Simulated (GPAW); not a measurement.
# Which band structure is which?

SnO₂, SnS₂ and SnSe₂ in single layers of one structure, each computed with LDA in GPAW. They differ in one element alone, O, S and Se, which stand in one column of the periodic table. Each panel has its zero at its own valence-band top.

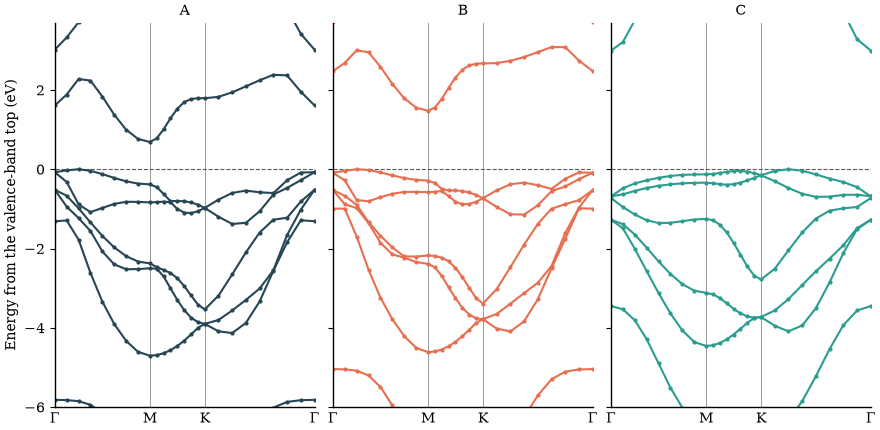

**Which panel shows which compound? The gap falls down the column in these runs.**

A is SnSe₂, B is SnS₂ and C is SnO₂.

| compound | a (Å) | gap on the path (eV) | kind | valence top | conduction bottom |
| --- | --- | --- | --- | --- | --- |
| SnO₂ | 3.15 | 2.99 | indirect | between K and Γ (about 25 % of the way from K) | Γ |
| SnS₂ | 3.61 | 1.47 | indirect | between Γ and M (about 25 % of the way from Γ) | M |
| SnSe₂ | 3.77 | 0.69 | indirect | between Γ and M (about 25 % of the way from Γ) | M |

All three gaps are indirect on this path. Spin–orbit coupling is left out, which matters most for the heaviest of them.

Wall times in the study that this comes from, which may hold more runs than are used here (GPAW, LDA, 3 atoms), on shared hosts:

| run | formula | k-mesh | cutoff | hardware | wall time |
| --- | --- | --- | --- | --- | --- |
| SCF | SnO2 | 12×12×1 | 600 eV | 4 MPI ranks of Arm Neoverse V1 | 11 s |
| bands | SnO2 | – | 600 eV | 4 MPI ranks of Arm Neoverse V1 | 11 s |
| SCF | SnS2 | 12×12×1 | 450 eV | 16 MPI ranks of Arm Neoverse V2 | 5.7 s |
| bands | SnS2 | – | 450 eV | 16 MPI ranks of Arm Neoverse V2 | 6.4 s |
| SCF | SnSe2 | 9×9×1 | 450 eV | 4 MPI ranks of Arm Neoverse V1 | 6.8 s |
| bands | SnSe2 | – | 450 eV | 4 MPI ranks of Arm Neoverse V1 | 11 s |

Each time is that of one step. Some steps read the files of earlier runs, which need not all be listed here.
